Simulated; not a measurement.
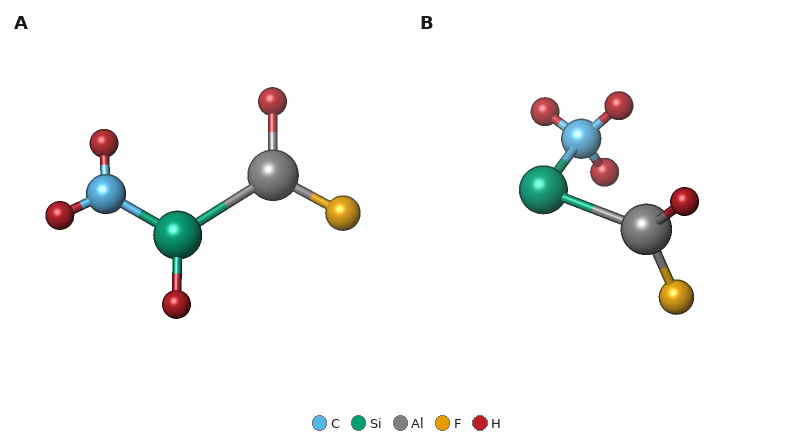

2 stationary structures of one formula. Geometries: PBE0-D4/def2-TZVP. Electronic energies: RHF-CCSD(T) (frozen core)/def2-TZVPP, without zero-point energy. No frequency run is at hand to confirm each as a minimum. Each is one conformer, not always the lowest.

> Rank them by energy, lowest first.

A is lowest (Cs); B lies 10.1 kcal/mol above it (C1).

Cost: of two timed runs behind this (CCSD(T)/def2-TZVPP; inputs of 8 atoms), the shorter took 42 s of wall time and the longer 48 s, on 2 threads of AMD EPYC 7B13. The hosts were shared, and the program was a development build.
